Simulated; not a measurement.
# BrClFGaH2Si (SMILES F[SiH2][Ga]([Cl])[Br]): what the fields show

```xyz
7

Br    3.2024   -1.9013    1.0902
Cl    0.3033   -0.3510    2.9331
F    -2.1146   -2.3447    0.1841
Ga    0.9187   -1.6284    1.3038
Si   -0.5844   -2.7286   -0.2275
H    -0.3273   -2.2648   -1.6178
H    -0.4158   -4.2042   -0.1376
```

Geometry: B3LYP-D3(BJ)/def2-SVP.

Method: isolated molecule in a Gaussian basis; Kohn-Sham density functional theory, functional PBE0.

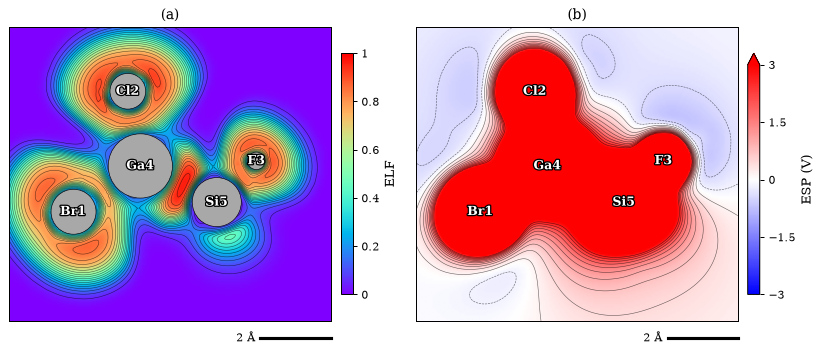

Figure 1. (a) electron localisation function; (b) electrostatic potential on the plane of atoms F3, Si5 and Ga4. Grey discs cover the atomic cores in the ELF map.

**Read the bonding off the picture.**

- The section cuts through Br, Cl, F, Ga and Si sites.
- Si–F (1.63 Å): the ELF peaks at about 0.85 in the valence shell of F, 0.7 Å from its nucleus, and is about 0.45 at the midpoint.
- Ga–Cl (2.16 Å): the ELF peaks at about 0.80 in the valence shell of Cl, 0.8 Å from its nucleus, and is about 0.60 at the midpoint.
- Ga–Br (2.31 Å): the ELF peaks at about 0.80 in the valence shell of Br, 1.1 Å from its nucleus, and is about 0.70 at the midpoint.
- Ga–Si (2.41 Å): the ELF peaks at about 0.95 between the atoms (localised, covalent bonding).
- The ELF also peaks beside Br1, F3 and Cl2, away from the bonds: lone-pair regions.
- In this plane, outside the dense part of the molecule, the potential is most negative (−0.7 V) near F3.

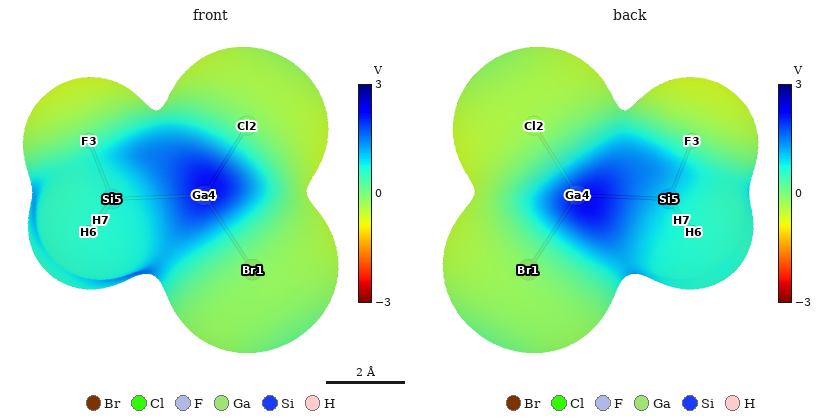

Figure 2. The electrostatic potential painted on the density surface at 0.001 e/bohr³, seen from the front and from behind; the colour scale runs from red (negative) to blue (positive).

**Which sites attract a positive test charge, and which a negative one?**

A positive charge is drawn to the negative regions and a negative charge to the positive ones. The most negative region (about −0.6 V) lies over F3, the most positive (about +2.2 V) over Ga4.

**How polar is the molecule by this calculation?**

Its dipole moment is 2.33 D.

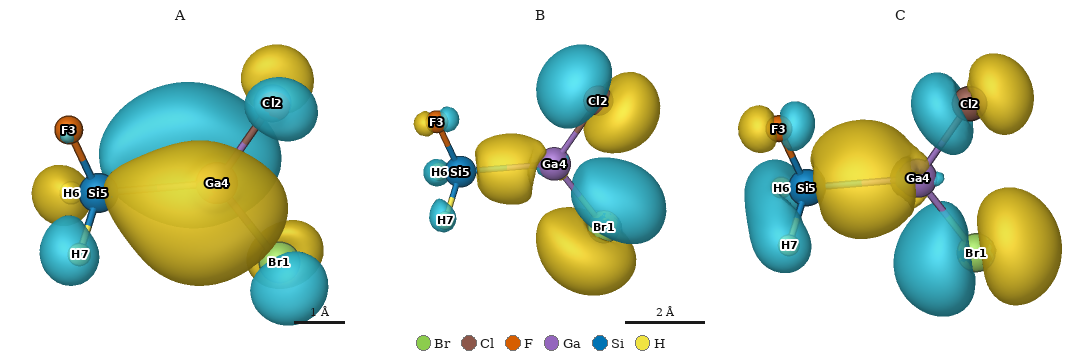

Figure 3. Three frontier orbitals at ±0.08 Å⁻³ᐟ² (yellow and cyan are the two phases), in no order.

**Which picture is the HOMO−1, the HOMO and the LUMO?**

B is the HOMO−1 (−8.76 eV). By Hirshfeld shares it lies mainly on Br1 (about 50 %), Cl2 (about 35 %) and Ga4 (about 10 %); largely a combination of lone pairs on Br1 and Cl2. C is the HOMO (−8.36 eV). By Hirshfeld shares it lies mainly on Br1 (about 45 %), Si5 (about 20 %), Ga4 (about 15 %) and Cl2 (about 10 %). A is the LUMO (−2.33 eV). Its weight (Hirshfeld) is mainly on Ga4 (about 60 %), Si5 (about 15 %), Br1 (about 10 %) and Cl2 (about 10 %).

**What is the HOMO–LUMO gap?**

6.03 eV between the orbital energies.

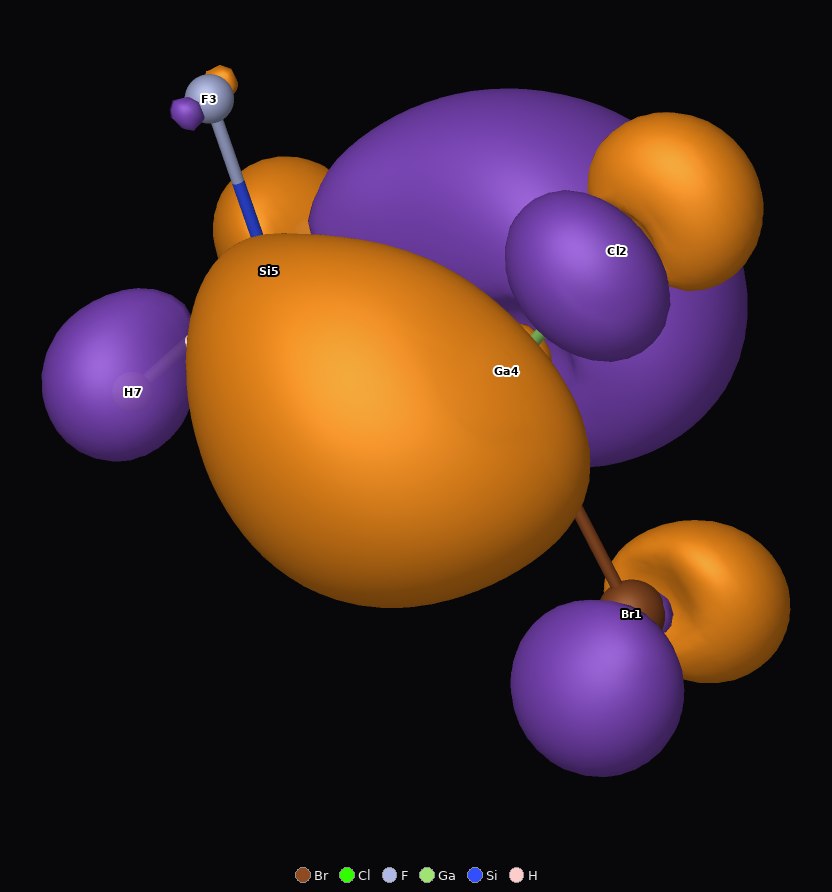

Figure 4. One frontier orbital at ±0.08 Å⁻³ᐟ² (orange and purple are the two phases), seen at an oblique angle.

**Which orbital is it: HOMO or LUMO?**

The LUMO, at −2.33 eV. By Hirshfeld shares it lies mainly on Ga4 (about 60 %), Si5 (about 15 %), Br1 (about 10 %) and Cl2 (about 10 %).

Time and hardware: the run behind this (7 atoms in its input) needed 9.9 s (wall time) on 2 threads of Intel Xeon 6975P-C (Granite Rapids). Command: `dft run input.yaml --threads 2 --pin off --max-ram 4350MiB --events-out events.jsonl --progress --plain --runs-dir runs`. The host was shared, so the time is rough. The program was a development build.
